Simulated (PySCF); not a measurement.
# C₃H₇ClO₂Si: magnetic properties

Aim: compute the magnetic properties of C₃H₇ClO₂Si (`ClC[SiH]1OCCO1`).

Programs: PySCF 2.14.0, with routines of our own; each step states its level. All values are computed. Atoms count from 0.

## 1. The starting structure

14 atoms, charge 0, multiplicity 1; geometry from: GFN2-xTB.

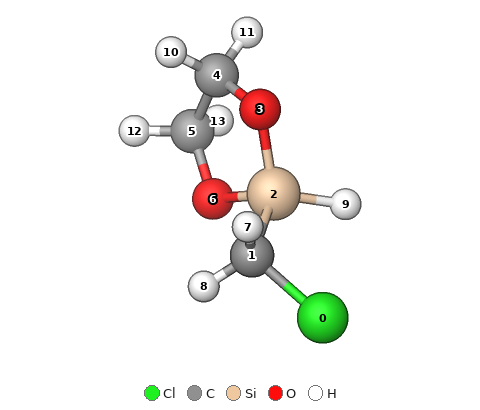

The starting geometry (chlorine green, carbon grey, silicon light orange, oxygen red, hydrogen white).

## 2. Magnetic properties: GIAO CAM-B3LYP/pcSseg-1

Job settings and geometry (Å):

```
{"job": {"kind": "mag", "xc": "CAM-B3LYP", "basis": "pcSseg-1", "isotopologues": 2}, "charge": 0, "multiplicity": 1}
Cl     3.500735    -1.259160     0.209582
C      2.293407     0.028533     0.396016
Si     0.608018    -0.611076    -0.200359
O     -0.146290     0.455322    -1.187778
C     -1.452897     0.728844    -0.769257
C     -1.713615    -0.028258     0.555776
O     -0.504167    -0.571723     0.999857
H      2.648957     0.870035    -0.192879
H      2.298327     0.305394     1.447454
H      0.691709    -1.924803    -0.825988
H     -1.549997     1.809963    -0.637317
H     -2.148980     0.401678    -1.545589
H     -2.098478     0.635789     1.332790
H     -2.427406    -0.841011     0.395526
```

Method: GIAO CAM-B3LYP/pcSseg-1 magnetisability, rotational g tensor and spin-rotation constants, non-relativistic, gas phase.

Launch:

```
> OMP_NUM_THREADS=1 python excited_run.py task.json out
```

The driver reads the jobs from task.json and runs them one after another.

The program printed:

```text
coarse grid: 13024 points
cycle   1  E = -1018.3584687681  dE =  1.206e+00  |g| = 9.467e-01  |ddm| = 3.345e+00
cycle   2  E = -1018.2723063239  dE =  8.616e-02  |g| = 1.210e+00  |ddm| = 1.451e+00
cycle   3  E = -1018.5181375828  dE = -2.458e-01  |g| = 5.693e-02  |ddm| = 8.325e-01
cycle   4  E = -1018.5187782083  dE = -6.406e-04  |g| = 2.088e-02  |ddm| = 7.334e-02
cycle   5  E = -1018.5188637692  dE = -8.556e-05  |g| = 5.108e-03  |ddm| = 2.638e-02
cycle   6  E = -1018.5188685172  dE = -4.748e-06  |g| = 1.564e-03  |ddm| = 5.696e-03
final grid: 117320 points
cycle   7  E = -1018.5865535560  dE = -2.286e-05  |g| = 3.759e-03  |ddm| = 1.086e-02
cycle   8  E = -1018.5865532609  dE =  2.951e-07  |g| = 4.089e-03  |ddm| = 4.243e-03
cycle   9  E = -1018.5865561687  dE = -2.908e-06  |g| = 4.428e-04  |ddm| = 2.271e-03
cycle  10  E = -1018.5865562002  dE = -3.153e-08  |g| = 1.425e-04  |ddm| = 4.185e-04
cycle  11  E = -1018.5865562045  dE = -4.325e-09  |g| = 2.840e-05  |ddm| = 1.375e-04
cycle  12  E = -1018.5865562047  dE = -1.810e-10  |g| = 7.610e-06  |ddm| = 3.274e-05
converged SCF energy = -1018.5865562047

Magnetisability tensor (1e-30 J/T^2)
    -1347.78       74.06       -1.16
       74.06    -1304.39      -33.86
       -1.16      -33.86    -1200.02
isotropic -1284.06   principal values   -1405.13  -1261.04  -1186.01
isotropic susceptibility -77.328 1e-6 cm^3/mol

Inertial axes            a          b          c
rot. const./GHz      5.4777     0.8998     0.8309
chi total           -83.144    -71.471    -77.369
chi diamagnetic    -333.775  -1377.934  -1475.027
chi paramagnetic    250.630   1306.463   1397.658
quadrupole/D A        3.210     -6.347      3.137
g nuclear            0.5989     0.5421     0.5364
g electronic        -0.6450    -0.5523    -0.5456
g total             -0.0461    -0.0101    -0.0092

Spin-rotation constants (kHz, H = +C I.J)
atom  isotope        aa         bb         cc
  0   35Cl        0.323      0.128      0.113
  7     1H       -0.607      0.001     -0.061
  8     1H       -0.608     -0.033     -0.029
  9     1H       -0.411     -0.091      0.037
 10     1H       -0.485     -0.071      0.017
 11     1H       -0.282     -0.068     -0.018
 12     1H       -0.428     -0.059     -0.003
 13     1H       -0.424     -0.069      0.005
  1    13C*       0.800      0.156      0.135
  2   29Si*      -3.625     -0.588     -0.547
  3    17O*      -0.696     -0.029     -0.068
  4    13C*       0.932      0.203      0.205
* in the singly substituted isotopologue

Isotopologues: g along a, b, c
2H    at 7,8,9,10,11,12    -0.0388    -0.0094    -0.0087
37Cl  at 0                 -0.0460    -0.0098    -0.0089
```

Wall time 57 s (1 thread of Arm Neoverse N1, shared host); peak memory 0.8 GiB.

In short:

```tsv
quantity	value
magnetisability	-1284·10⁻³⁰ J/T²
molar susceptibility	-77.3·10⁻⁶ cm³/mol
rotational g (a, b, c)	-0.0461, -0.0101, -0.0092
```

## 3. Magnetic properties: GIAO OPBE/6-31G

The job, as its differences from that of step 2:

```diff
@@ -1,2 +1,2 @@
-{"job": {"kind": "mag", "xc": "CAM-B3LYP", "basis": "pcSseg-1", "isotopologues": 2}, "charge": 0, "multiplicity": 1}
+{"job": {"kind": "mag", "xc": "OPBE", "basis": "6-31G"}, "charge": 0, "multiplicity": 1}
 Cl     3.500735    -1.259160     0.209582
```

Method: GIAO OPBE/6-31G magnetisability, rotational g tensor and spin-rotation constants, non-relativistic, gas phase.

The program printed:

```text
coarse grid: 13024 points
cycle   1  E = -1018.2390376896  dE =  1.090e+00  |g| = 9.136e-01  |ddm| = 3.683e+00
cycle   2  E = -1017.7712689476  dE =  4.678e-01  |g| = 1.765e+00  |ddm| = 3.143e+00
cycle   3  E = -1018.4116515511  dE = -6.404e-01  |g| = 1.288e-01  |ddm| = 2.305e+00
cycle   4  E = -1018.4159636223  dE = -4.312e-03  |g| = 4.658e-02  |ddm| = 2.475e-01
cycle   5  E = -1018.4165624577  dE = -5.988e-04  |g| = 1.077e-02  |ddm| = 6.452e-02
cycle   6  E = -1018.4165956345  dE = -3.318e-05  |g| = 3.712e-03  |ddm| = 1.989e-02
cycle   7  E = -1018.4165996077  dE = -3.973e-06  |g| = 9.083e-04  |ddm| = 5.345e-03
final grid: 117320 points
cycle   8  E = -1018.3259041288  dE =  2.659e-05  |g| = 2.985e-02  |ddm| = 5.901e-02
cycle   9  E = -1018.3254755399  dE =  4.286e-04  |g| = 5.503e-02  |ddm| = 8.321e-02
cycle  10  E = -1018.3260899879  dE = -6.144e-04  |g| = 3.785e-03  |ddm| = 5.486e-02
cycle  11  E = -1018.3260939234  dE = -3.935e-06  |g| = 3.153e-04  |ddm| = 5.491e-03
cycle  12  E = -1018.3260939486  dE = -2.520e-08  |g| = 1.620e-04  |ddm| = 6.439e-04
cycle  13  E = -1018.3260939557  dE = -7.090e-09  |g| = 2.554e-05  |ddm| = 1.934e-04
cycle  14  E = -1018.3260939558  dE = -1.357e-10  |g| = 1.388e-05  |ddm| = 4.358e-05
converged SCF energy = -1018.3260939558

Magnetisability tensor (1e-30 J/T^2)
    -1375.86       61.39       -7.84
       61.39    -1345.53      -38.97
       -7.84      -38.97    -1235.73
isotropic -1319.04   principal values   -1425.70  -1313.16  -1218.26
isotropic susceptibility -79.434 1e-6 cm^3/mol

Inertial axes            a          b          c
rot. const./GHz      5.4777     0.8998     0.8309
chi total           -84.550    -73.425    -80.328
chi diamagnetic    -333.199  -1376.180  -1474.904
chi paramagnetic    248.649   1302.754   1394.576
quadrupole/D A        3.621     -7.937      4.316
g nuclear            0.5989     0.5421     0.5364
g electronic        -0.6399    -0.5507    -0.5444
g total             -0.0410    -0.0086    -0.0080

Spin-rotation constants (kHz, H = +C I.J)
atom  isotope        aa         bb         cc
  0   35Cl        0.321      0.137      0.115
  7     1H       -0.641     -0.006     -0.067
  8     1H       -0.642     -0.039     -0.036
  9     1H       -0.417     -0.093      0.028
 10     1H       -0.505     -0.075      0.010
 11     1H       -0.318     -0.072     -0.022
 12     1H       -0.453     -0.064     -0.008
 13     1H       -0.453     -0.073     -0.001
  1    13C*       0.645      0.134      0.114
  2   29Si*      -3.224     -0.500     -0.516
  3    17O*      -0.598     -0.025     -0.068
  4    13C*       0.798      0.175      0.176
* in the singly substituted isotopologue
```

It took 26 s on 1 thread of Arm Neoverse N1, shared host; peak memory 0.55 GiB.

From this job:

```tsv
quantity	value
magnetisability	-1319·10⁻³⁰ J/T²
molar susceptibility	-79.4·10⁻⁶ cm³/mol
rotational g (a, b, c)	-0.0410, -0.0086, -0.0080
```

## 4. Magnetic properties: GIAO LC-wPBE/6-31G*

The job, as its differences from that of step 3:

```diff
@@ -1,2 +1,2 @@
-{"job": {"kind": "mag", "xc": "OPBE", "basis": "6-31G"}, "charge": 0, "multiplicity": 1}
+{"job": {"kind": "mag", "xc": "LC-wPBE", "basis": "6-31G*", "grid": 0, "scf": {"max_cycle": 74}}, "charge": 0, "multiplicity": 1}
 Cl     3.500735    -1.259160     0.209582
```

Level: GIAO LC-wPBE/6-31G* magnetisability, rotational g tensor and spin-rotation constants, non-relativistic, gas phase.

The program printed:

```text
final grid: 13024 points
cycle   1  E = -1018.2202408913  dE =  1.367e+00  |g| = 9.181e-01  |ddm| = 3.444e+00
cycle   2  E = -1018.2294420103  dE = -9.201e-03  |g| = 9.578e-01  |ddm| = 1.321e+00
cycle   3  E = -1018.3942858040  dE = -1.648e-01  |g| = 5.084e-02  |ddm| = 6.355e-01
cycle   4  E = -1018.3950464562  dE = -7.607e-04  |g| = 1.980e-02  |ddm| = 8.158e-02
cycle   5  E = -1018.3951653886  dE = -1.189e-04  |g| = 6.139e-03  |ddm| = 3.231e-02
cycle   6  E = -1018.3951741221  dE = -8.734e-06  |g| = 1.225e-03  |ddm| = 8.326e-03
cycle   7  E = -1018.3951748249  dE = -7.028e-07  |g| = 3.544e-04  |ddm| = 2.958e-03
cycle   8  E = -1018.3951748797  dE = -5.481e-08  |g| = 1.018e-04  |ddm| = 7.885e-04
cycle   9  E = -1018.3951748844  dE = -4.717e-09  |g| = 4.092e-05  |ddm| = 2.362e-04
cycle  10  E = -1018.3951748850  dE = -5.584e-10  |g| = 1.607e-05  |ddm| = 7.153e-05
converged SCF energy = -1018.3951748850

Magnetisability tensor (1e-30 J/T^2)
    -1350.67       64.45       -4.54
       64.45    -1313.48      -35.86
       -4.54      -35.86    -1212.73
isotropic -1292.30   principal values   -1400.93  -1279.23  -1196.72
isotropic susceptibility -77.824 1e-6 cm^3/mol

Inertial axes            a          b          c
rot. const./GHz      5.4777     0.8998     0.8309
chi total           -83.077    -72.108    -78.287
chi diamagnetic    -331.024  -1375.674  -1472.573
chi paramagnetic    247.947   1303.567   1394.286
quadrupole/D A        2.764     -5.959      3.195
g nuclear            0.5989     0.5421     0.5364
g electronic        -0.6381    -0.5510    -0.5443
g total             -0.0391    -0.0089    -0.0079

Spin-rotation constants (kHz, H = +C I.J)
atom  isotope        aa         bb         cc
  0   35Cl        0.282      0.108      0.095
  7     1H       -0.631     -0.005     -0.064
  8     1H       -0.632     -0.038     -0.034
  9     1H       -0.414     -0.089      0.034
 10     1H       -0.495     -0.075      0.014
 11     1H       -0.296     -0.072     -0.020
 12     1H       -0.440     -0.064     -0.005
 13     1H       -0.434     -0.072      0.002
  1    13C*       0.632      0.122      0.108
  2   29Si*      -3.238     -0.515     -0.494
  3    17O*      -0.583     -0.023     -0.059
  4    13C*       0.783      0.172      0.175
* in the singly substituted isotopologue
```

Run time: 29 s. Hardware: 1 thread of Arm Neoverse N1, shared host; peak memory 0.61 GiB.

The run ended normally, but its values are not to be used for the molecule: grid level 0 is too coarse.

## 5. The levels compared

```tsv
level	ξ (10⁻³⁰ J/T²)	g(a)	g(b)	gap (eV)	functions	time
GIAO CAM-B3LYP/pcSseg-1	-1284	-0.0461	-0.0101	11.02	168	57 s
GIAO OPBE/6-31G	-1319	-0.0410	-0.0086	6.01	85	26 s
```

## 6. Outcome

| quantity | value |
| --- | --- |
| magnetisability (step 2, GIAO CAM-B3LYP/pcSseg-1) | -1284·10⁻³⁰ J/T² |
| molar susceptibility (step 2, GIAO CAM-B3LYP/pcSseg-1) | -77.3·10⁻⁶ cm³/mol |
| rotational g (a, b, c) (step 2, GIAO CAM-B3LYP/pcSseg-1) | -0.0461, -0.0101, -0.0092 |
| magnetisability over the levels | -1319 to -1284·10⁻³⁰ J/T² |
| runs | 0 failed, 1 ended on unsound input |

What this shows: The magnetisability spreads by 2.7 % over 2 levels, from GIAO OPBE/6-31G (26 s) to GIAO CAM-B3LYP/pcSseg-1 (57 s); the runs took 26 s to 57 s. Two levels can agree by chance, so this spread shows no convergence. Vibrational averaging and real surroundings are missing from these values.
